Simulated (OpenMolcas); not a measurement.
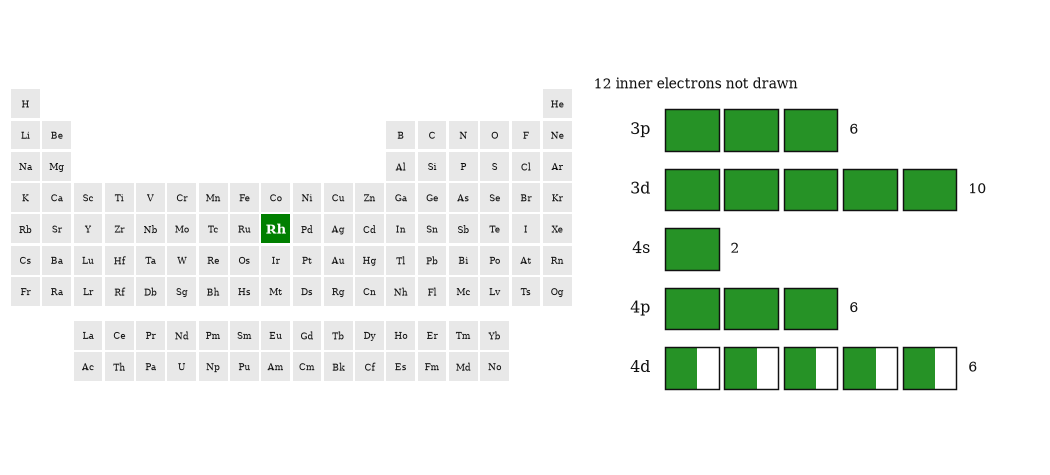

Left, the place of rhodium in the periodic table; right, the outer shells of the leading configuration of the lowest level: a box for each of the 2l + 1 orbitals, shaded by the share of the shell that is filled, with the electron count at the right.

## Multiconfigurational calculation for Rh³⁺ complex (part 1 of 2)

Rh³⁺ with 6 ligands (Cl; octahedron, 2.383 Å), embedded in Cs2NaYCl6 by model potentials and point charges, whose field is part of the energies. Computed at this level: state-averaged CASSCF, active space 6 electrons in the shell 4d, basis ANO-RCC-VDZP on the metal and ANO-RCC-VDZP on the ligands, DKH2 scalar Hamiltonian, spin-orbit coupling by RASSI with atomic mean-field integrals (OpenMolcas).

**Input**
```
&GATEWAY
Basis set
Rh.ANO-RCC-VDZP.
Rh1 0.0 0.0 0.0 Angstrom
End of basis
Basis set
Cl.ANO-RCC-VDZP.
L1 2.383000 0.000000 0.000000 Angstrom
L2 0.000000 2.383000 0.000000 Angstrom
L3 0.000000 0.000000 2.383000 Angstrom
End of basis
Basis set
Na.EMB-AIMP.Al-Abdalla.7s4p.1s1p.ECP.Cs2NaYCl6.
PseudoCharge
* 3 symmetry-unique lattice sites within 7.6 angstrom
End of basis
Basis set
Cs.EMB-AIMP.Al-Abdalla.0s.0s.ECP.Cs2NaYCl6.
PseudoCharge
* 4 symmetry-unique lattice sites within 7.6 angstrom
End of basis
Basis set
Cl.EMB-AIMP.Al-Abdalla.0s.0s.ECP.Cs2NaYCl6.
PseudoCharge
* 12 symmetry-unique lattice sites within 7.6 angstrom
End of basis
Basis set
Y.EMB-AIMP.Al-Abdalla.0s.0s.ECP.Cs2NaYCl6.
PseudoCharge
* 6 symmetry-unique lattice sites within 7.6 angstrom
End of basis
Symmetry
XYZ
AngMom=0.0 0.0 0.0
AMFI
RICD
XField
1564 Angstrom 0
* Evjen-weighted lattice charges
&SEWARD
&RASSCF
FileOrb=start.orb
Symmetry=1
Spin=5
nActEl=6 0 0
Inactive=36 36
Ras2=5 0
CIRoot=5 5 1
SDav=5
CIMx=300
Iter=150 100
PrWF=0.3
OrbListing=Nothing
MaxOrb=0
LevShft=1.0
>>> COPY $Project.JobIph JOB001
&RASSCF
FileOrb=start.orb
Symmetry=1
Spin=3
nActEl=6 0 0
Inactive=36 36
Ras2=5 0
CIRoot=45 45 1
SDav=45
CIMx=300
Iter=150 100
PrWF=0.3
OrbListing=Nothing
MaxOrb=0
LevShft=1.0
>>> COPY $Project.JobIph JOB002
&RASSCF
FileOrb=start.orb
Symmetry=1
Spin=1
nActEl=6 0 0
Inactive=36 36
Ras2=5 0
CIRoot=50 50 1
SDav=50
CIMx=300
Iter=150 100
PrWF=0.3
OrbListing=Nothing
MaxOrb=0
LevShft=1.0
>>> COPY $Project.JobIph JOB003
&RASSI
NrOfJobIphs=3 5 45 50
1 2 3 4 5
1 2 3 4 5 6 7 8 9 10 11 12 13 14 15 16 17 18 19 20 21 22 23 24 25 26 27
28 29 30 31 32 33 34 35 36 37 38 39 40 41 42 43 44 45
1 2 3 4 5 6 7 8 9 10 11 12 13 14 15 16 17 18 19 20 21 22 23 24 25 26 27
28 29 30 31 32 33 34 35 36 37 38 39 40 41 42 43 44 45 46 47 48 49 50
IphNames
JOB001
JOB002
JOB003
EJob
SpinOrbit
DIPRint=1.0
SOCoupling=1000.0
Subsets=2
Property=9
'ANGMOM' 1 'ANGMOM' 2 'ANGMOM' 3 'MLTPL  1' 1 'MLTPL  1' 2 'MLTPL  1' 3
'AMFI' 1 'AMFI' 2 'AMFI' 3
SOProperty=3
'ANGMOM' 1 'ANGMOM' 2 'ANGMOM' 3
```

The file start.orb holds starting orbitals from an earlier step. A driver script formed the levels outside the program, from RASSI's spin-orbit matrix and the active-space energies, averaged over the components of each term or state.

Run as:
```bash
OMP_NUM_THREADS=1 MOLCAS_MEM=2457 MOLCAS_PROJECT=a pymolcas a.inp > a.log  # once for each step of the input, in one work folder
```

**The program's output (extracts)**
```
--- SEWARD ---
Basis set label: RH.ANO-RCC...6S5P3D1F.

      Electronic valence basis set:
      ------------------
      Associated Effective Charge  45.000000 au
      Associated Actual Charge     45.000000 au
      Nuclear Model: Point charge

      Shell  nPrim  nBasis  Cartesian Spherical Contaminant
         s      21       6        X
         p      18       5        X
         d      13       3                 X
         f       6       1                 X
                  Relativistic Douglas-Kroll-Hess integrals:
                    - DKH order of Hamiltonian: 2
                    - DKH order of Properties : 0
                  Atomic mean-field integrals
--- RASSCF ---
Wave function specifications:
      -----------------------------

      Number of closed shell electrons         144
      Number of electrons in active shells       6
      Max number of holes in RAS1 space          0
      Max nr of electrons in RAS3 space          0
      Number of inactive orbitals               72
      Number of active orbitals                  5
      Number of secondary orbitals              98
      Spin quantum number                      2.0
      State symmetry                             1
Orbital specifications:
      -----------------------

      Symmetry species                           1   2
                                                ag  au
      Frozen orbitals                            0   0
      Inactive orbitals                         36  36
      Active orbitals                            5   0
      RAS1 orbitals                              0   0
      RAS2 orbitals                              5   0
      RAS3 orbitals                              0   0
      Secondary orbitals                        46  52
      Deleted orbitals                           0   0
      Number of basis functions                 87  88
      Number of CSFs                             5
      Number of root(s) required                 5
      Iter CI   SX   CI       RASSCF       Energy    max ROT     max BLB   max BLB  Level Ln srch  Step   QN
          iter iter root      energy       change     param      element    value   shift minimum  type update
 Nr of preliminary CI iterations:   1
      Total energies have been shifted. Add                -7000.00 au
        1   1   10    0  -546.20708087    0.00E+00  -9.11E-02   39  45 1  3.06E-01*  1.42   0.00    SX    NO
        2   1   10    0  -546.71120353   -5.04E-01* -8.98E-02   14  44 2  1.36E-01*  1.16   0.00    SX    NO
        3   1   10    0  -546.84803834   -1.37E-01* -6.18E-02   14  44 2  5.93E-02*  1.02   0.00    SX    NO
        4   1   10    0  -546.88774067   -3.97E-02*  3.96E-02   36  39 1  3.72E-02*  0.97   0.00    SX    NO
        5   1   10    0  -546.90214327   -1.44E-02*  4.74E-02   36  39 1  2.53E-02*  0.94   2.50    LS   YES
        6   1   10    0  -546.91080579   -8.66E-03*  2.72E-02   39  45 1 -1.48E-02*  0.91   1.40    QN   YES
        7   1    9    0  -546.91362328   -2.82E-03*  1.49E-02    9  49 2 -7.40E-03*  0.91   1.59    LS   YES
        8   1    9    0  -546.91406228   -4.39E-04* -3.76E-03    9  49 2 -7.85E-03*  0.90   1.07    QN   YES
        9   1    9    0  -546.91452414   -4.62E-04* -2.73E-03   14  42 1 -3.38E-03*  0.90   1.74    LS   YES
       10   1    9    0  -546.91462596   -1.02E-04* -2.01E-03    9  49 2  5.09E-03*  0.90   1.02    QN   YES
       11   1    8    0  -546.91468988   -6.39E-05* -1.61E-03    7  47 2  1.50E-03*  0.90   1.81    LS   YES
       12   1    8    0  -546.91470579   -1.59E-05*  1.74E-03    6  45 1 -1.93E-03*  0.90   1.01    QN   YES
       13   1    7    0  -546.91471740   -1.16E-05* -9.21E-04   27  38 1  3.34E-04*  0.90   1.38    QN   YES
       14   1    7    0  -546.91472136   -3.96E-06* -5.14E-04    6  45 1  3.19E-04*  0.90   1.43    QN   YES
       15   1    7    0  -546.91472243   -1.08E-06*  2.41E-04    8  47 1  1.57E-04*  0.90   1.34    QN   YES
       16   1    6    0  -546.91472268   -2.44E-07*  1.10E-04   14  42 1  9.11E-05   0.90   1.44    QN   YES
       17   1    5    0  -546.91472275   -7.31E-08*  3.27E-05   36  46 2  4.91E-05   0.90   1.38    QN   YES
       18   1    5    0  -546.91472277   -1.77E-08*  1.13E-05    6  45 1 -1.74E-05   0.90   1.37    QN   YES
       19   1    5    0  -546.91472277   -3.90E-09  -3.58E-06   23  44 2  7.10E-06   0.90   1.39    QN   YES
      Convergence after 19 iterations
       20   1    5    0  -546.91472277   -7.43E-10  -3.58E-06   36  73 1  3.30E-06   0.90   1.39    QN   YES
      Natural orbitals and occupation numbers for root  1
      sym 1:   1.000000   2.000000   1.000000   1.000000   1.000000
      Natural orbitals and occupation numbers for root  2
      sym 1:   1.000000   1.000000   1.000000   2.000000   1.000000
      Natural orbitals and occupation numbers for root  3
      sym 1:   2.000000   1.000000   1.000000   1.000000   1.000000
::    RASSCF root number  1 Total energy:  -7546.94850475
::    RASSCF root number  2 Total energy:  -7546.94850475
::    RASSCF root number  3 Total energy:  -7546.94850475
::    RASSCF root number  4 Total energy:  -7546.86404981
::    RASSCF root number  5 Total energy:  -7546.86404981
--- RASSCF ---
Wave function specifications:
      -----------------------------

      Number of closed shell electrons         144
      Number of electrons in active shells       6
      Max number of holes in RAS1 space          0
      Max nr of electrons in RAS3 space          0
      Number of inactive orbitals               72
      Number of active orbitals                  5
      Number of secondary orbitals              98
      Spin quantum number                      1.0
      State symmetry                             1
Orbital specifications:
      -----------------------

      Symmetry species                           1   2
                                                ag  au
      Frozen orbitals                            0   0
      Inactive orbitals                         36  36
      Active orbitals                            5   0
      RAS1 orbitals                              0   0
      RAS2 orbitals                              5   0
      RAS3 orbitals                              0   0
      Secondary orbitals                        46  52
      Deleted orbitals                           0   0
      Number of basis functions                 87  88
      Number of CSFs                            45
      Number of root(s) required                45
      Iter CI   SX   CI       RASSCF       Energy    max ROT     max BLB   max BLB  Level Ln srch  Step   QN
          iter iter root      energy       change     param      element    value   shift minimum  type update
 Nr of preliminary CI iterations:   1
      Total energies have been shifted. Add                -7000.00 au
        1   1    9    0  -546.81439067    0.00E+00  -1.06E-02   38  44 1 -1.28E-02*  0.93   0.00    SX    NO
        2   1    9    0  -546.81596478   -1.57E-03*  8.08E-03   38  44 1 -7.26E-03*  0.93   0.00    SX    NO
        3   1    9    0  -546.81676796   -8.03E-04* -6.09E-03   33  38 1 -5.35E-03*  0.92   0.00    SX    NO
        4   1    8    0  -546.81720615   -4.38E-04* -4.69E-03   33  38 1 -4.12E-03*  0.92   0.00    SX    NO
        5   1    8    0  -546.81745162   -2.45E-04* -6.80E-03   33  38 1 -3.17E-03*  0.92   2.50    LS   YES
        6   1    8    0  -546.81768427   -2.33E-04* -7.17E-03   33  38 1 -1.78E-03*  0.92   2.09    LS   YES
        7   1    8    0  -546.81777141   -8.71E-05*  7.17E-04   30  42 1 -1.30E-03*  0.91   1.04    QN   YES
        8   1    7    0  -546.81777978   -8.37E-06*  1.05E-03   30  42 1 -7.81E-04*  0.91   2.48    LS   YES
        9   1    8    0  -546.81778441   -4.64E-06* -4.15E-04   23  48 2 -8.12E-04*  0.91   1.01    QN   YES
       10   1    7    0  -546.81778711   -2.69E-06* -4.01E-04   28  41 1  1.95E-04*  0.91   1.21    QN   YES
       11   1    6    0  -546.81778775   -6.46E-07* -3.01E-04   38  44 1 -1.28E-04*  0.91   1.75    LS   YES
       12   1    7    0  -546.81778790   -1.48E-07*  1.48E-04   38  44 1 -1.52E-04*  0.91   1.01    QN   YES
       13   1    6    0  -546.81778807   -1.71E-07*  1.00E-04   30  42 1  7.16E-05   0.91   1.68    LS   YES
       14   1    6    0  -546.81778810   -3.33E-08* -3.30E-05   30  42 1  6.00E-05   0.91   1.00    QN   YES
       15   1    5    0  -546.81778812   -1.47E-08* -3.57E-05   30  42 1  3.91E-05   0.91   1.90    QN   YES
       16   1    4    0  -546.81778813   -6.62E-09   4.26E-06   30  42 1  7.40E-06   0.91   1.08    QN   YES
      Convergence after 16 iterations
       17   1    4    0  -546.81778813   -2.93E-10   4.26E-06   38  51 1 -3.74E-06   0.91   1.08    QN   YES
      Natural orbitals and occupation numbers for root  1
      sym 1:   1.976949   1.018169   1.014186   1.976046   0.014650
      Natural orbitals and occupation numbers for root  2
      sym 1:   1.018147   1.976949   1.014209   1.976068   0.014627
      Natural orbitals and occupation numbers for root  3
      sym 1:   1.017294   1.976921   0.013731   1.976944   1.015111
::    RASSCF root number  1 Total energy:  -7546.96126215
::    RASSCF root number  2 Total energy:  -7546.96126215
::    RASSCF root number  3 Total energy:  -7546.96126215
::    RASSCF root number  4 Total energy:  -7546.94131202
::    RASSCF root number  5 Total energy:  -7546.94131202
::    RASSCF root number  6 Total energy:  -7546.94131202
::    RASSCF root number  7 Total energy:  -7546.88587764
::    RASSCF root number  8 Total energy:  -7546.88587764
::    RASSCF root number  9 Total energy:  -7546.88587764
::    RASSCF root number 10 Total energy:  -7546.88176047
::    RASSCF root number 11 Total energy:  -7546.88176047
::    RASSCF root number 12 Total energy:  -7546.88176047
::    RASSCF root number 13 Total energy:  -7546.86709343
::    RASSCF root number 14 Total energy:  -7546.86709343
::    RASSCF root number 15 Total energy:  -7546.86709343
::    RASSCF root number 16 Total energy:  -7546.86533491
::    RASSCF root number 17 Total energy:  -7546.86533491
::    RASSCF root number 18 Total energy:  -7546.86079672
::    RASSCF root number 19 Total energy:  -7546.86079672
::    RASSCF root number 20 Total energy:  -7546.86079672
::    RASSCF root number 21 Total energy:  -7546.81893656
::    RASSCF root number 22 Total energy:  -7546.81203942
::    RASSCF root number 23 Total energy:  -7546.81203942
::    RASSCF root number 24 Total energy:  -7546.81203942
::    RASSCF root number 25 Total energy:  -7546.79869648
::    RASSCF root number 26 Total energy:  -7546.79869648
::    RASSCF root number 27 Total energy:  -7546.78405024
::    RASSCF root number 28 Total energy:  -7546.78405024
::    RASSCF root number 29 Total energy:  -7546.78405024
::    RASSCF root number 30 Total energy:  -7546.78182589
--- RASSCF ---
Wave function specifications:
      -----------------------------

      Number of closed shell electrons         144
      Number of electrons in active shells       6
      Max number of holes in RAS1 space          0
      Max nr of electrons in RAS3 space          0
      Number of inactive orbitals               72
      Number of active orbitals                  5
      Number of secondary orbitals              98
      Spin quantum number                      0.0
      State symmetry                             1
Orbital specifications:
      -----------------------

      Symmetry species                           1   2
                                                ag  au
      Frozen orbitals                            0   0
      Inactive orbitals                         36  36
      Active orbitals                            5   0
      RAS1 orbitals                              0   0
      RAS2 orbitals                              5   0
      RAS3 orbitals                              0   0
      Secondary orbitals                        46  52
      Deleted orbitals                           0   0
      Number of basis functions                 87  88
      Number of CSFs                            50
      Number of root(s) required                50
      Iter CI   SX   CI       RASSCF       Energy    max ROT     max BLB   max BLB  Level Ln srch  Step   QN
          iter iter root      energy       change     param      element    value   shift minimum  type update
 Nr of preliminary CI iterations:   1
      Total energies have been shifted. Add                -7000.00 au
        1   1    9    0  -546.77111504    0.00E+00  -5.06E-03   37  43 1 -5.26E-03*  0.91   0.00    SX    NO
        2   1    9    0  -546.77154591   -4.31E-04*  3.79E-03   31  37 1 -3.35E-03*  0.90   0.00    SX    NO
        3   1    8    0  -546.77177149   -2.26E-04* -2.93E-03   31  37 1 -2.59E-03*  0.90   0.00    SX    NO
        4   1    8    0  -546.77189800   -1.27E-04* -2.29E-03   31  37 1 -2.02E-03*  0.90   0.00    SX    NO
        5   1    8    0  -546.77197105   -7.30E-05* -3.38E-03   31  37 1 -1.59E-03*  0.90   2.50    LS   YES
        6   1    8    0  -546.77204307   -7.20E-05* -3.96E-03   31  37 1 -9.42E-04*  0.90   2.20    LS   YES
        7   1    7    0  -546.77207355   -3.05E-05* -4.21E-04   30  42 1 -6.77E-04*  0.90   1.02    QN   YES
        8   1    7    0  -546.77207699   -3.45E-06* -6.29E-04   30  42 1 -4.24E-04*  0.90   2.50    LS   YES
        9   1    7    0  -546.77207971   -2.72E-06* -5.66E-04   22  45 2  2.20E-04*  0.90   1.43    QN   YES
       10   1    7    0  -546.77208056   -8.53E-07* -2.93E-04   29  41 1  1.33E-04*  0.90   1.17    QN   YES
       11   1    6    0  -546.77208075   -1.91E-07* -1.90E-04   30  42 1  8.16E-05   0.90   1.65    LS   YES
       12   1    6    0  -546.77208079   -3.46E-08*  4.02E-05   30  42 1  9.41E-05   0.90   0.99    QN   YES
       13   1    5    0  -546.77208083   -4.12E-08*  2.41E-05   30  42 1  4.25E-05   0.90   1.35    QN   YES
       14   1    5    0  -546.77208083   -6.56E-09  -1.05E-05   30  42 1  1.62E-05   0.90   1.20    QN   YES
      Convergence after 14 iterations
       15   1    5    0  -546.77208083   -8.38E-10  -1.05E-05   30  42 1  6.44E-06   0.90   1.20    QN   YES
      Natural orbitals and occupation numbers for root  1
      sym 1:   1.988055   0.017917   1.988055   1.988055   0.017917
      Natural orbitals and occupation numbers for root  2
      sym 1:   1.004643   0.998138   1.991877   1.989449   0.015893
      Natural orbitals and occupation numbers for root  3
      sym 1:   1.988518   0.016820   1.005575   1.991881   0.997206
::    RASSCF root number  1 Total energy:  -7547.00481145
::    RASSCF root number  2 Total energy:  -7546.93532472
::    RASSCF root number  3 Total energy:  -7546.93532472
::    RASSCF root number  4 Total energy:  -7546.93532472
::    RASSCF root number  5 Total energy:  -7546.89901421
::    RASSCF root number  6 Total energy:  -7546.89901421
::    RASSCF root number  7 Total energy:  -7546.89901421
::    RASSCF root number  8 Total energy:  -7546.85208666
::    RASSCF root number  9 Total energy:  -7546.85208666
::    RASSCF root number 10 Total energy:  -7546.85208666
::    RASSCF root number 11 Total energy:  -7546.85006145
::    RASSCF root number 12 Total energy:  -7546.85006145
::    RASSCF root number 13 Total energy:  -7546.84506211
::    RASSCF root number 14 Total energy:  -7546.82674870
::    RASSCF root number 15 Total energy:  -7546.82674870
::    RASSCF root number 16 Total energy:  -7546.82674870
::    RASSCF root number 17 Total energy:  -7546.82512332
::    RASSCF root number 18 Total energy:  -7546.82512332
::    RASSCF root number 19 Total energy:  -7546.82512332
::    RASSCF root number 20 Total energy:  -7546.82309985
::    RASSCF root number 21 Total energy:  -7546.79110203
::    RASSCF root number 22 Total energy:  -7546.79110203
::    RASSCF root number 23 Total energy:  -7546.77993987
::    RASSCF root number 24 Total energy:  -7546.77993987
::    RASSCF root number 25 Total energy:  -7546.77993987
::    RASSCF root number 26 Total energy:  -7546.76196706
::    RASSCF root number 27 Total energy:  -7546.76196706
::    RASSCF root number 28 Total energy:  -7546.75224818
::    RASSCF root number 29 Total energy:  -7546.74975092
::    RASSCF root number 30 Total energy:  -7546.74753246
```

(Continued in part 2.) Outcome of the run: converged.

The OpenMolcas run behind this (15 atoms in its input) took 83 s of wall time on one thread of Arm Neoverse V1. The host was shared with other jobs, which can slow a run.
